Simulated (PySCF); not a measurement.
# CH₃OZn: geometry relaxation

CH₃OZn, multiplicity 2, computed with PBE0-D3(BJ)/def2-SVP geometry optimisation, gas phase (PySCF 2.14.0).

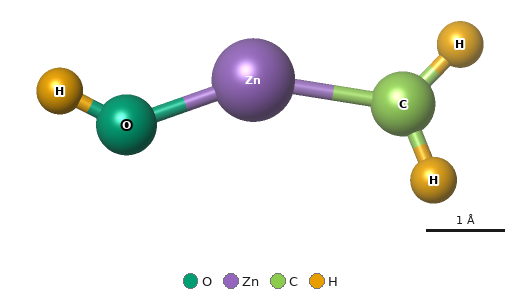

*The starting structure (ball-and-stick view, seen on its broad side). Sticks mark near contacts.*

## The input
```
{"job": {"xc": "PBE0", "basis": "def2-SVP", "d3": "d3bj", "grid": 2, "kind": "geom", "shake": 0.01}, "charge": 0, "multiplicity": 2}
O      1.089869    -0.647033     1.698005
Zn     0.337959     0.211637     0.383970
C     -0.812817     0.267745    -1.187485
H      1.693628    -0.387415     2.399306
H     -0.995576     1.135415    -1.782685
H     -1.292022    -0.612354    -1.534202
```

The first line tells a small driver script what to run in PySCF; the rest is the geometry in Å.

Command:
```bash
OMP_NUM_THREADS=1 python <driver script> task.json out
```

## The program's output
```
step   0  E = -1893.74023036  max force = 0.030072
step   1  E = -1893.74671995  max force = 0.006715
step   2  E = -1893.74783854  max force = 0.003237
step   3  E = -1893.74905992  max force = 0.005260
step   4  E = -1893.74932013  max force = 0.002282
step   5  E = -1893.74936758  max force = 0.000209
step   6  E = -1893.74936918  max force = 0.000166
optimisation converged
```

## Trajectory as extended XYZ (Å, eV, eV/Å), 7 frames, from step=0 to step=6
```
6
Properties=species:S:1:pos:R:3:forces:R:3 step=0 energy=-51531.29643
O     1.0899   -0.6470    1.6980    0.4967  -0.2077   0.7318
Zn    0.3380    0.2116    0.3840   -0.8219  -0.3322  -0.9832
C    -0.8128    0.2677   -1.1875    1.3404   0.7470   1.5463
H     1.6936   -0.3874    2.3993   -0.1477   0.1632  -0.2497
H    -0.9956    1.1354   -1.7827   -0.2326   0.8500  -0.6293
H    -1.2920   -0.6123   -1.5342   -0.6348  -1.2203  -0.4159
6
Properties=species:S:1:pos:R:3:forces:R:3 step=1 energy=-51531.47302
O     1.1218   -0.6880    1.7541   -0.1039  -0.0728  -0.1139
Zn    0.2848    0.0391    0.3707   -0.0505  -0.2186   0.0124
C    -0.8043    0.2831   -1.1828    0.2869   0.0207   0.3453
H     1.7134   -0.2782    2.3858   -0.0215   0.2238  -0.1091
H    -0.9637    1.1959   -1.7600    0.0046   0.1633  -0.0378
H    -1.3309   -0.5840   -1.5910   -0.1156  -0.1164  -0.0968
6
Properties=species:S:1:pos:R:3:forces:R:3 step=2 energy=-51531.50346
O     1.1220   -0.6989    1.7533    0.0366  -0.1282   0.0939
Zn    0.2717   -0.0147    0.3685   -0.0637  -0.1593  -0.0270
C    -0.7993    0.2646   -1.1724    0.0944   0.0640   0.0804
H     1.7005   -0.2221    2.3495   -0.0049   0.1665  -0.0657
H    -0.9222    1.2139   -1.7061   -0.0357  -0.0058  -0.0340
H    -1.3517   -0.5748   -1.6159   -0.0267   0.0628  -0.0477
6
Properties=species:S:1:pos:R:3:forces:R:3 step=3 energy=-51531.53669
O     1.1367   -0.7288    1.7725    0.1733  -0.1115   0.2705
Zn    0.2490   -0.1433    0.3734   -0.1031  -0.0120  -0.1395
C    -0.7856    0.2415   -1.1548   -0.1353   0.0771  -0.1897
H     1.6705   -0.1078    2.2728    0.0194   0.0427   0.0117
H    -0.8632    1.2344   -1.6222   -0.0091  -0.1037   0.0200
H    -1.3864   -0.5280   -1.6647    0.0548   0.1074   0.0270
6
Properties=species:S:1:pos:R:3:forces:R:3 step=4 energy=-51531.54377
O     1.1506   -0.7349    1.7882    0.0828  -0.0261   0.1174
Zn    0.2400   -0.1909    0.3756   -0.0540  -0.0096  -0.0733
C    -0.7882    0.2318   -1.1538   -0.0763   0.0301  -0.0933
H     1.6641   -0.0670    2.2503    0.0126   0.0023   0.0168
H    -0.8434    1.2368   -1.5947   -0.0058  -0.0518   0.0051
H    -1.4020   -0.5077   -1.6888    0.0406   0.0551   0.0273
6
Properties=species:S:1:pos:R:3:forces:R:3 step=5 energy=-51531.54507
O     1.1588   -0.7341    1.7947    0.0098   0.0107   0.0063
Zn    0.2372   -0.2038    0.3760   -0.0063  -0.0073  -0.0070
C    -0.7926    0.2293   -1.1548   -0.0098   0.0063  -0.0077
H     1.6663   -0.0556    2.2488    0.0007  -0.0050   0.0032
H    -0.8419    1.2348   -1.5922    0.0008  -0.0054   0.0009
H    -1.4068   -0.5027   -1.6956    0.0048   0.0007   0.0043
6
Properties=species:S:1:pos:R:3:forces:R:3 step=6 energy=-51531.54511
O     1.1612   -0.7321    1.7945    0.0001   0.0085  -0.0059
Zn    0.2372   -0.2039    0.3757    0.0002  -0.0051   0.0024
C    -0.7942    0.2284   -1.1546   -0.0005   0.0016   0.0016
H     1.6675   -0.0534    2.2495    0.0002  -0.0013   0.0012
H    -0.8433    1.2333   -1.5931    0.0001  -0.0006  -0.0001
H    -1.4075   -0.5043   -1.6950   -0.0001  -0.0031   0.0008
```

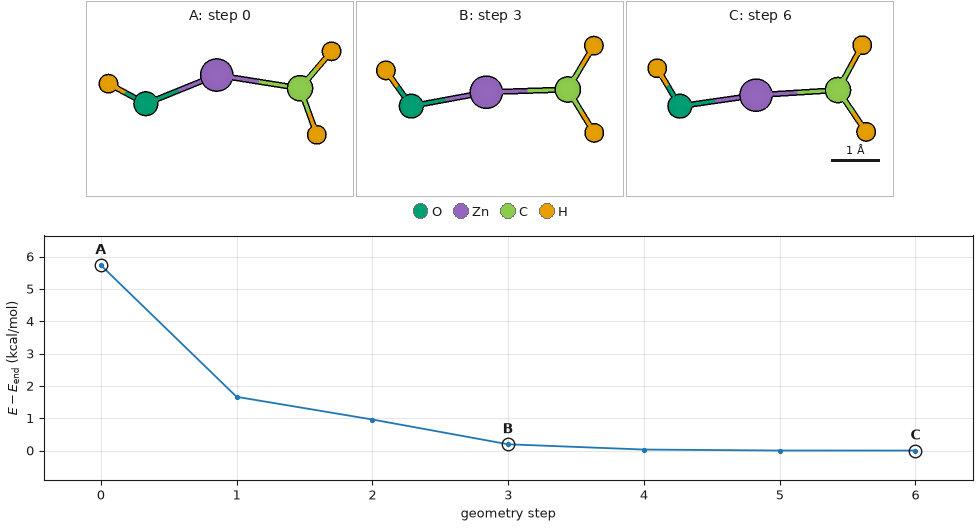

*Frames of the relaxation (ball-and-stick view, seen at a tilt) above the curves, on which the letters mark them (steps are counted from 0).*

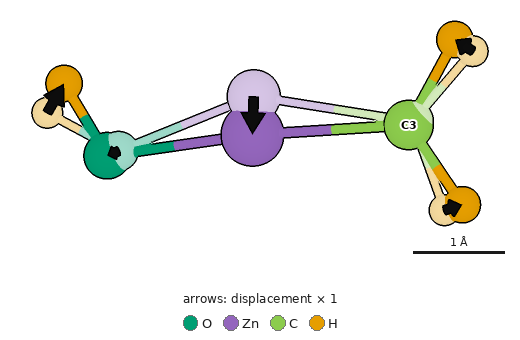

*Start (faint) and end (solid) with the displacements as black arrows, at true length (ball-and-stick view, seen at a tilt). The two geometries are laid on each other by the best rigid fit.*

The atom that moves furthest after the best rigid fit is Zn2 (0.43 Å). Largest moves by element: Zn 0.43 Å, H 0.38 Å, O 0.14 Å, C 0.06 Å. Among the contacts that change: Zn2–C3 1.949 → 1.895 Å, C3–H6 1.060 → 1.098 Å, O1–Zn2 1.741 → 1.774 Å, C3–H5 1.068 → 1.097 Å. Among the angles that change: O1–Zn2–C3 151.4° → 175.8°, Zn2–O1–H4 133.6° → 116.3°, Zn2–C3–H6 120.4° → 123.3°. Over 6 geometry steps the energy falls by 5.73 kcal/mol. Largest force component: 1.5 eV/Å at the start, 0.0085 eV/Å at the end. (Atoms are counted from 1 in the order of the input.)

## Key numbers

| quantity | value |
| --- | --- |
| outcome | converged |
| total energy | −1893.749369 hartree |
| ⟨S²⟩ | 0.755 |
| dipole moment | 1.74 D |
| point group | Cs |
| hardware | 1 CPU thread, shared host |
| wall time | 48 s |
| peak memory | 0.37 GiB |

Hardware: one thread of Arm Neoverse N1. The machine was shared with other jobs.
